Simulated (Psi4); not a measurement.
# C3H4O (methylketene) at wB97X/cc-pVDZ

What is the vertical ionisation energy of C3H4O (methylketene) at wB97X/cc-pVDZ? 

The results are computed with Psi4 1.11.

2 further runs of the same task are left out: 2 set aside as unsound or not needed.

### 1 Starting point

C3H4O: 8 atoms, total charge 0, spin state singlet. SMILES: `CC=C=O`. The shape is that of a PBE0-D4/def2-TZVP optimisation.

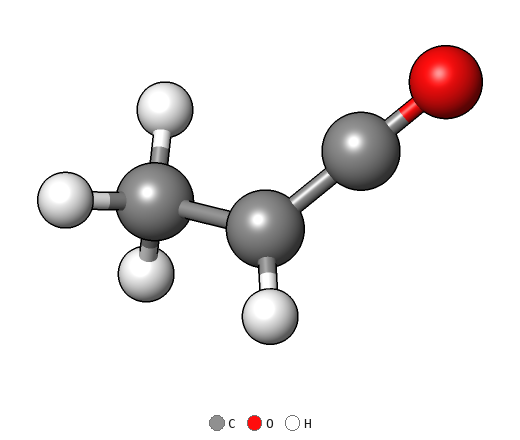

Viewed from a chosen angle; carbon grey, oxygen red, hydrogen white.

### 2 A single-point energy at wB97X/cc-pVDZ

calc.py reads:

```python
import psi4

psi4.set_memory(2200000000)
psi4.set_num_threads(1)
psi4.core.set_output_file('psi4.out', False)

molecule = psi4.geometry("""
0 1
C     -0.527260     0.797080    -0.183660
C     -0.086970    -0.563690     0.274760
C      1.122630    -1.027770     0.097370
O      2.196540    -1.437400    -0.061070
H     -1.351730     0.723880    -0.897750
H     -0.866500     1.405090     0.659100
H      0.287360     1.332930    -0.671970
H     -0.774070    -1.230150     0.783200
units angstrom
symmetry c1
no_reorient
no_com
""")

psi4.set_options({
    'basis': 'cc-pVDZ',
    'puream': True,
    'e_convergence': 1e-09,
    'd_convergence': 1e-08,
    'scf_type': 'pk',
    'dft_radial_points': 99,
    'dft_spherical_points': 590,
})

energy_value, wavefunction = psi4.energy("wb97x", return_wfn=True)
psi4.oeprop(wavefunction, "DIPOLE", "LOWDIN_CHARGES", "MAYER_INDICES", title="WB97X")
print(f'total energy {energy_value:.8f} hartree = {energy_value * 27.211386:.5f} eV')
```

Launch:

```
$ python calc.py
```

psi4.out:

```text
[...]
  Running in c1 symmetry.
[...]
  Nuclear repulsion =  102.657274662979461
[...]
  Multiplicity = 1
[...]
  Nalpha       = 15
  Nbeta        = 15
[...]
    Number of basis functions: 76
[...]
   @RKS iter   1:  -191.73672891779634   -6.16131e-01   6.93677e-03 DIIS/ADIIS
[...]
   @RKS iter  12:  -191.87203098955621   -3.18323e-12   4.66308e-09 DIIS
[...]
    Orbital Energies [Eh]
    ---------------------
    Doubly Occupied:
       1A    -19.269004     2A    -10.389020     3A    -10.283593
       4A    -10.275295     5A     -1.240397     6A     -0.932741
       7A     -0.810400     8A     -0.642852     9A     -0.605835
      10A     -0.565691    11A     -0.565584    12A     -0.520316
      13A     -0.503370    14A     -0.482161    15A     -0.320189
[...]
  @RKS Final Energy:  -191.87203098955621
   => Energetics <=
    Nuclear Repulsion Energy =            102.6572746629794608
    One-Electron Energy =                -462.0590193165969595
    Two-Electron Energy =                 185.8679075581414395
    DFT Exchange-Correlation Energy =     -18.3381938940801810
    Empirical Dispersion Energy =           0.0000000000000000
    VV10 Nonlocal Energy =                  0.0000000000000000
    Total Energy =                       -191.8720309895562082
[...]
 Multipole Moments:
 ------------------------------------------------------------------------------------
     Multipole            Electronic (a.u.)      Nuclear  (a.u.)        Total (a.u.)
 ------------------------------------------------------------------------------------
 L = 1.  Multiply by 2.5417464519 to convert [e a0] to [Debye]
 Dipole X            :        -34.4231516           33.8596970           -0.5634546
 Dipole Y            :         26.8004728          -26.5199062            0.2805666
 Dipole Z            :         -0.9186872            0.9729066            0.0542194
 Magnitude           :                                                    0.6317740
[...]
```

The script printed:

```text
total energy -191.87203099 hartree = -5221.10390 eV
```

Run time: 14 s. Hardware: 1 thread of Intel Xeon 6975P-C (Granite Rapids), shared host; peak memory 1.2 GiB.

### 3 The doublet cation: energy and forces at U-wB97X/cc-pVDZ

job.json reads:

```json
{
  "schema_name": "qcschema_input",
  "schema_version": 1,
  "molecule": {
    "schema_name": "qcschema_molecule",
    "schema_version": 2,
    "symbols": ["C", "C", "C", "O", "H", "H", "H", "H"],
    "geometry": [-0.996377, 1.5062629, -0.3470671, -0.16434948, -1.06521972, 0.51922115, 2.12146324, -1.94220382, 0.18400263, 4.15085902, -2.71629233, -0.11540557, -2.55439949, 1.36793495, -1.69650163, -1.63744769, 2.65523528, 1.24551849, 0.5430317, 2.51887264, -1.26983926, -1.4627803, -2.32464659, 1.4800335],
    "molecular_charge": 1,
    "molecular_multiplicity": 2,
    "fix_symmetry": "c1",
    "fix_com": true,
    "fix_orientation": true
  },
  "driver": "gradient",
  "model": {
    "method": "wb97x",
    "basis": "cc-pVDZ"
  },
  "keywords": {
    "reference": "uks",
    "puream": true,
    "e_convergence": 1e-09,
    "d_convergence": 1e-08,
    "scf_type": "pk",
    "dft_radial_points": 99,
    "dft_spherical_points": 590,
    "maxiter": 100,
    "scf_properties": ["MULLIKEN_CHARGES", "LOWDIN_CHARGES", "DIPOLE"]
  }
}
```

Launch:

```
$ psi4 --qcschema job.json -n 1 --memory 2200MB
```

stdout (excerpt; [...] marks lines left out):

```text
[...]
  Running in c1 symmetry.
[...]
  Nuclear repulsion =  102.657274755600483
[...]
  Multiplicity = 2
[...]
  Nalpha       = 15
  Nbeta        = 14
[...]
    Number of basis functions: 76
[...]
   @UKS iter   1:  -191.46557265337958   -3.44975e-01   5.18511e-03 DIIS/ADIIS
[...]
   @UKS iter  15:  -191.54436311636601   -3.24007e-12   9.35229e-09 DIIS
[...]
   @S^2 Observed:                7.603789750E-01
[...]
  @UKS Final Energy:  -191.54436311636601
   => Energetics <=
    Nuclear Repulsion Energy =            102.6572747556004828
    One-Electron Energy =                -453.6801625458775789
    Two-Electron Energy =                 177.6324839880670368
    DFT Exchange-Correlation Energy =     -18.1539593141559763
    Empirical Dispersion Energy =           0.0000000000000000
    VV10 Nonlocal Energy =                  0.0000000000000000
    Total Energy =                       -191.5443631163660143
[...]
 Multipole Moments:
[...]
  Mulliken Charges: (a.u.)
   Center  Symbol    Alpha    Beta     Spin     Total
       1     C     3.00201  3.02066 -0.01865 -0.02268
       2     C     3.33535  2.70777  0.62758 -0.04312
       3     C     2.84792  2.81787  0.03004  0.33421
       4     O     4.08593  3.78259  0.30334  0.13147
       5     H     0.44308  0.40319  0.03988  0.15373
       6     H     0.44302  0.40338  0.03965  0.15360
       7     H     0.44642  0.44662 -0.00020  0.10696
       8     H     0.39627  0.41791 -0.02165  0.18582
   Total alpha = 15.00000, Total beta = 14.00000, Total charge =  1.00000
[...]
  -Total Gradient:
     Atom            X                  Y                   Z
    ------   -----------------  -----------------  -----------------
       1       -0.017382800939     0.005759218708     0.002814018625
       2        0.070992487907    -0.043217931106    -0.003352302530
       3       -0.122374424339     0.045861424492     0.018409371243
       4        0.052618805979    -0.020040634950    -0.007775669190
       5        0.007827032971     0.005342433209     0.001537694543
       6        0.004785299977     0.001063312141    -0.008238642727
       7       -0.004126527941    -0.002146867421     0.002253846794
       8        0.007652262023     0.007370430306    -0.005642282642
[...]
```

The result, in JSON:

```text
{
 "driver": "gradient",
 "model": {
  "method": "wb97x",
  "basis": "cc-pVDZ"
 },
 "success": true,
 "return_result": [-0.017382800939400637, 0.005759218707689249, 0.002814018625478691, 0.07099248790699587, -0.04321793110620448, -0.0033523025298430355, -0.122374424338686, 0.045861424492171815, 0.01840937124313241, 0.05261880597928992, -0.020040634949654107, -0.007775669189680368, 0.007827032971224057, 0.005342433208882027, 0.0015376945428465238, 0.004785299976672819, 0.0010633121408079593, -0.008238642726708323, -0.004126527941381658, -0.002146867421174578, 0.0022538467943768042, 0.007652262023470316, 0.007370430305698825, -0.005642282641606988],
 "properties": {
  "calcinfo_nbasis": 76,
  "calcinfo_nmo": 76,
  "calcinfo_nalpha": 15,
  "calcinfo_nbeta": 14,
  "calcinfo_natom": 8,
  "nuclear_repulsion_energy": 102.65727475560048,
  "return_energy": -191.54436311636601,
  "return_gradient": [-0.017382800939400637, 0.005759218707689249, 0.002814018625478691, 0.07099248790699587, -0.04321793110620448, -0.0033523025298430355, -0.122374424338686, 0.045861424492171815, 0.01840937124313241, 0.05261880597928992, -0.020040634949654107, -0.007775669189680368, 0.007827032971224057, 0.005342433208882027, 0.0015376945428465238, 0.004785299976672819, 0.0010633121408079593, -0.008238642726708323, -0.004126527941381658, -0.002146867421174578, 0.0022538467943768042, 0.007652262023470316, 0.007370430305698825, -0.005642282641606988],
  "scf_one_electron_energy": -453.6801625458776,
  "scf_two_electron_energy": 177.63248398806704,
  "scf_xc_energy": -18.153959314155976,
  "scf_dipole_moment": [0.26358621684435235, -0.7424878800978405, 0.2423745504534216],
  "scf_total_energy": -191.54436311636601,
  "scf_total_gradient": [-0.017382800939400637, 0.005759218707689249, 0.002814018625478691, 0.07099248790699587, -0.04321793110620448, -0.0033523025298430355, -0.122374424338686, 0.045861424492171815, 0.01840937124313241, 0.05261880597928992, -0.020040634949654107, -0.007775669189680368, 0.007827032971224057, 0.005342433208882027, 0.0015376945428465238, 0.004785299976672819, 0.0010633121408079593, -0.008238642726708323, -0.004126527941381658, -0.002146867421174578, 0.0022538467943768042, 0.007652262023470316, 0.007370430305698825, -0.005642282641606988],
  "scf_iterations": 15
 }
}
```

Wall time 29 s (1 thread of Intel Xeon 6975P-C (Granite Rapids), shared host); peak memory 1.2 GiB.

### 4 What came out

At wB97X/cc-pVDZ:

| quantity | value |
| --- | --- |
| singlet C3H4O: total energy | -191.87203 Eh |
| singlet C3H4O: dipole moment | 1.61 D |
| singlet C3H4O: HOMO energy | -8.71 eV |
| singlet C3H4O: LUMO energy | 1.80 eV |
| singlet C3H4O: HOMO–LUMO gap | 10.52 eV |
| doublet cation: total energy | -191.54436 Eh |
| doublet cation: HOMO energy (highest over α and β) | -17.35 eV |
| doublet cation: LUMO energy (lowest over α and β) | -9.10 eV |
| doublet cation: ⟨S²⟩ | 0.760 |
| doublet cation: largest force on an atom | 6.786 eV/Å |
| vertical ionisation energy (to the doublet cation) | 8.916 eV |

The vertical ionisation energy comes to 8.92 eV (206 kcal/mol). The negative HOMO energy of the first species, 8.71 eV, lies 0.20 eV below that difference. Mulliken charges (doublet cation) run from -0.04 on C2 to +0.33 on C3.
